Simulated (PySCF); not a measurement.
C5H5Cl3InN (SMILES [Cl][In]([Cl])([Cl])<-[n]1ccccc1)

Input

```
{"job": {"kind": "uv", "xc": "wB97X-D", "basis": "def2-SVPD", "ip": true, "nstates": 10}, "charge": 0, "multiplicity": 1}
In     0.108000     0.123273    -2.726966
N      0.057208    -0.035417    -0.469375
C      1.037115     0.504297     0.263191
C      0.985185     0.507551     1.650932
C     -0.115740    -0.069917     2.279981
C     -1.122893    -0.640246     1.504284
C     -0.998378    -0.605652     0.121861
H      1.879455     0.924809    -0.295025
H      1.798960     0.955432     2.222941
H     -0.186666    -0.079223     3.370052
H     -1.996587    -1.110145     1.958229
H     -1.740820    -1.054052    -0.545547
Cl     2.440979     0.278235    -3.005416
Cl    -1.102021     2.089385    -3.128238
Cl    -1.076557    -1.864442    -3.156895
```

Launched as:

```sh
OMP_NUM_THREADS=1 python probes_run.py task.json out
```

Geometry: PBE0-D3(BJ)/def2-SVP; core potentials replace the inner electrons of In.

The calculation used PySCF, wB97X-D/def2-SVPD, SCF density, gas phase, scalar-relativistic core potentials on the heavy atoms.

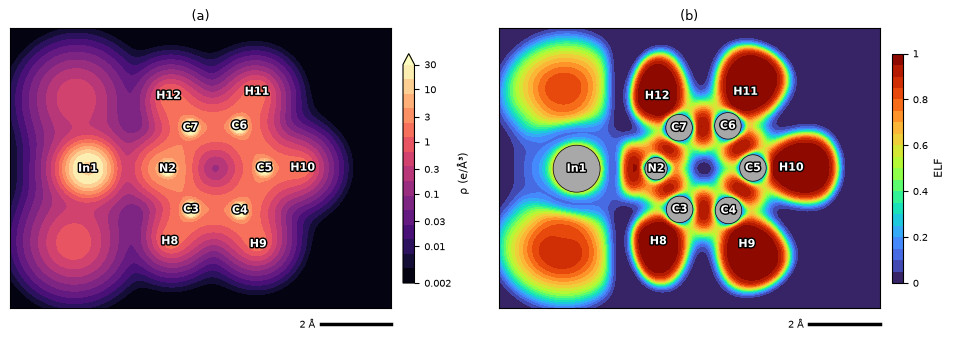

Figure 1. (a) electron density; (b) electron localisation function on the plane of atoms N2, C7 and C6. Grey discs cover the atomic cores in the ELF map.

### Interpret the plot.

Atoms in the plane: In, N, C and H.
C–N (1.34 Å): the density is about 2.4 e/Å³ at the midpoint; the ELF peaks at about 0.90 between the atoms (localised, covalent bonding).
C–C (1.39 Å): the density is about 2.1 e/Å³ at the midpoint; the ELF peaks at about 0.95 between the atoms (localised, covalent bonding).
In–N (2.26 Å): the density is about 0.44 e/Å³ at the midpoint; the ELF peaks at about 0.95 in the valence shell of N, 0.6 Å from its nucleus, and drops to about 0.10 between the two atoms.
C–H (1.09 Å): ρ is about 2 e/Å³ halfway; the ELF climbs to about 1 towards the hydrogen, as it does in any bond to H; an ordinary covalent bond to hydrogen.
The ELF also peaks beside Cl13 and Cl15, away from the bonds: lone-pair regions.

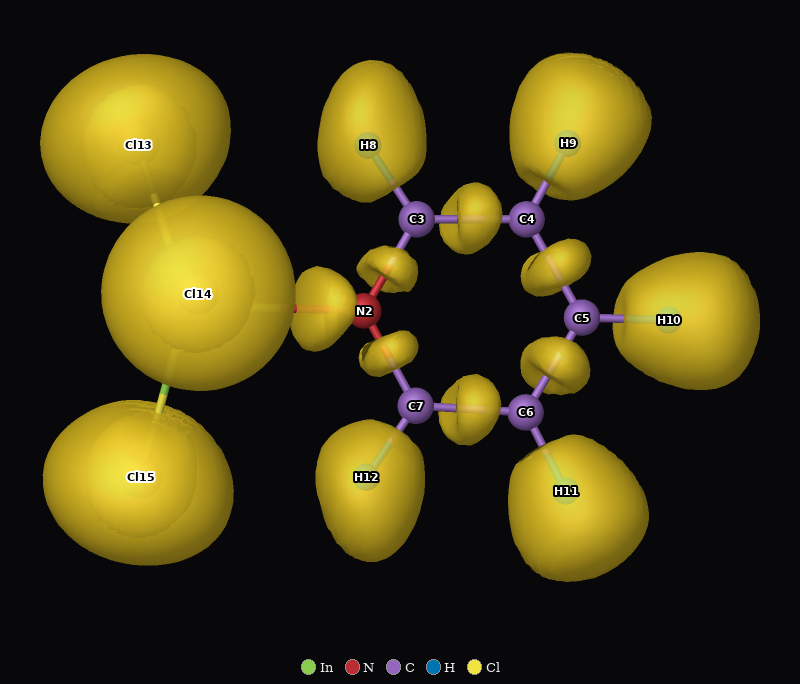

Figure 2. Isosurface of the ELF at 0.8 (yellow), seen at a tilt. Only the valence region is drawn (cores and ρ < 0.01 e/Å³ removed).

### Where are the electrons localised?

At this value the surface marks out four regions between bonded C–C atoms (shared pairs), two regions between bonded C–N atoms (shared pairs), five regions around hydrogen nuclei, one lobe of the valence shell of N pointing towards In and three regions wrapped around Cl (the valence shell of each).

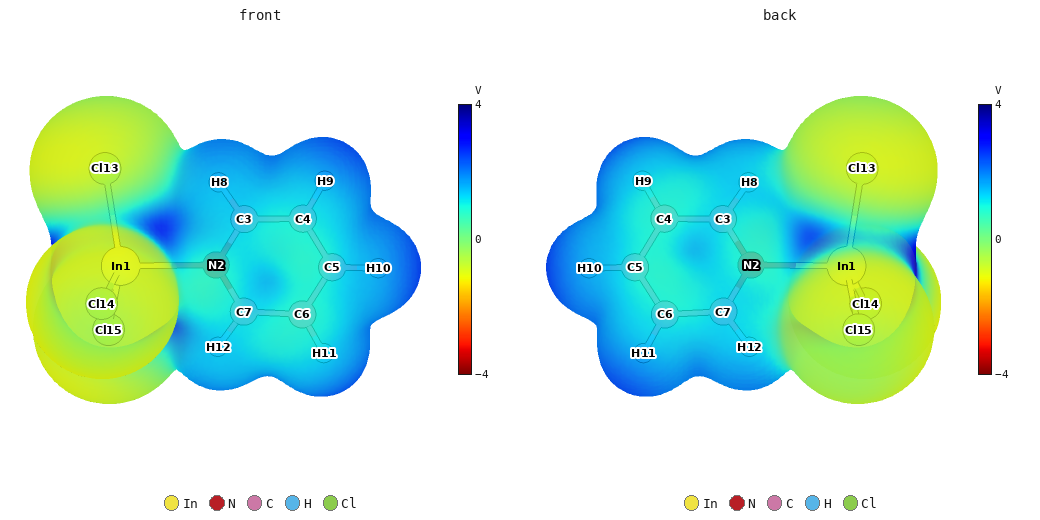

Figure 3. The electrostatic potential painted on the density surface at 0.004 e/bohr³, seen from the front and from behind; the colour scale runs from red (negative) to blue (positive).

### Describe the electrostatic potential map.

The most negative region (about −1.1 V, or −25 kcal/mol for a unit charge) lies over Cl14, the most positive (about +3.2 V, or +74 kcal/mol for a unit charge) over In1.

### How polar is the molecule by this calculation?

Its dipole moment is 8.61 D.

Cost: the TDDFT wB97X-D/def2-SVPD run behind this (15 atoms in its input) needed 16 min (wall time) on one thread of Arm Neoverse V2, with a peak memory of 1.7 GiB. The host was shared with other jobs.
